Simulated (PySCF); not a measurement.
# C$_{6}$H$_{9}$FOSi: what the fields show

Input file:

```
{"job": {"kind": "nmr", "xc": "PBE0", "basis": "pcSseg-1"}, "charge": 0, "multiplicity": 1}
C     -1.566837    -1.435696     0.707699
C     -1.231268    -0.364467     0.003301
C     -2.212859     0.415501    -0.818689
C      0.169864     0.142508    -0.024767
O      1.040506    -0.624600     0.724306
Si     2.644014    -0.530705     0.941185
C      0.442277     1.640152    -0.174940
C      0.682710     0.887229    -1.205863
F      1.136047     0.797661    -2.443577
H     -2.578028    -1.803435     0.724163
H     -0.839548    -1.975206     1.286946
H     -3.201676    -0.026550    -0.742983
H     -1.911415     0.426172    -1.865585
H     -2.258665     1.448636    -0.476423
H      2.821968    -1.682227     1.807766
H      3.371228    -0.638529    -0.325771
H      3.017111     0.740052     1.570362
H      0.465814     2.589819     0.301214
```

Run with:

```sh
OMP_NUM_THREADS=1 python probes_run.py task.json out
```

Geometry: GFN2-xTB.

The calculation used PySCF 2.14.0, PBE0/pcSseg-1, SCF density, gas phase, non-relativistic.

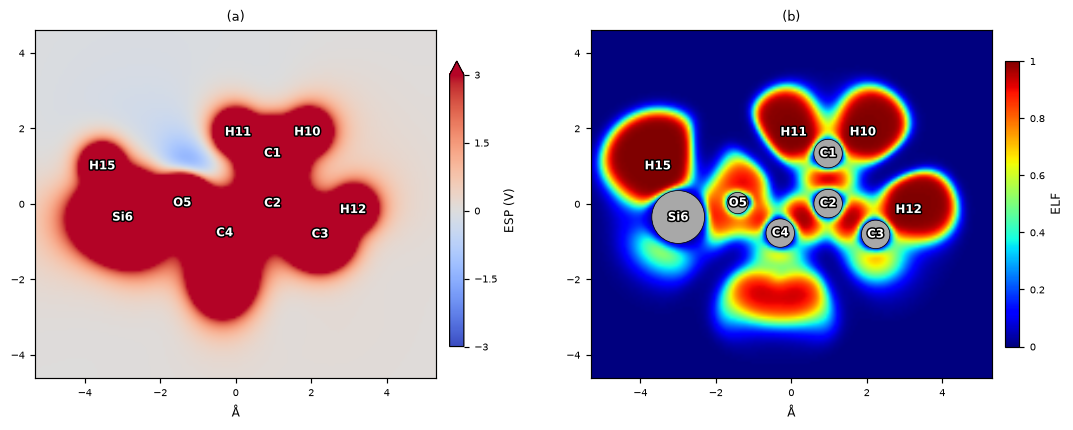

Figure 1. (a) molecular electrostatic potential; (b) electron localisation function on the plane of atoms C2, C1 and H10. Grey discs cover the atomic cores in the ELF map.

Question: Read the bonding off the picture.

Answer: Atoms in the plane: C, O, Si and H.
C–C (1.33 Å): the ELF peaks at about 0.90 between the atoms: a multiple bond.
C–O (1.38 Å): the ELF peaks at about 0.90 between the atoms; a shared but strongly polarised pair.
Si–O (1.62 Å): the ELF peaks at about 0.85 between the atoms: a polar covalent bond.
C–H (1.08 Å): the ELF climbs to about 1 towards the hydrogen, as it does in any bond to H (a covalent bond by its length).
C–C (1.50 Å): the ELF peaks at about 0.95 between the atoms; a shared electron pair.
The ELF also peaks beside O5, away from the bonds: lone-pair regions.
In this plane, outside the dense part of the molecule, the potential is most negative (−1.3 V) near O5.

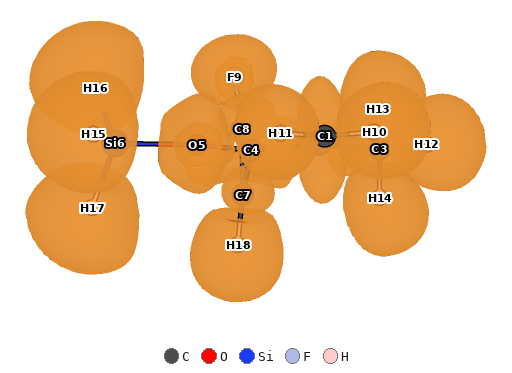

Figure 2. Isosurface of the ELF at 0.75 (orange), seen from one side. Only the valence region is drawn (cores and ρ < 0.01 e/Å³ removed).

Question: What do the ELF domains correspond to?

Answer: The ELF exceeds this value in six regions between bonded C–C atoms (shared pairs), nine regions around hydrogen nuclei, one region on F in which the atom's valence shell and bonds are merged and one region on O in which the atom's valence shell and bonds are merged. Along the contacts the grid gives the following. C–C (1.30 Å): the ELF peaks at about 0.85 between the atoms: a short, multiple covalent bond. C–F (1.32 Å): the ELF peaks at about 0.85 between the atoms; a shared but strongly polarised pair.

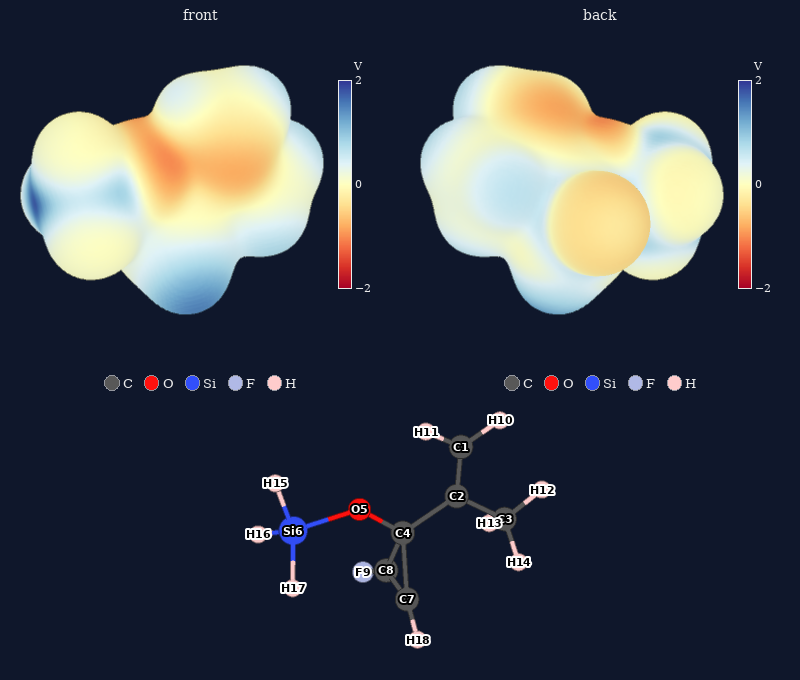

Figure 3. The electrostatic potential painted on the density surface at 0.002 e/bohr³, seen from the front and from behind; red is negative and blue positive. The bare structure is drawn below in the same view.

Question: Describe the electrostatic potential map.

Answer: The most negative region (about −1.0 V) lies over O5, the most positive (about +1.5 V) over Si6.

The PBE0/pcSseg-1 NMR shielding run behind this (18 atoms in its input) took 81 s of wall time on one thread of Arm Neoverse N1, with a peak memory of 0.82 GiB. The host was shared, so the time is rough.
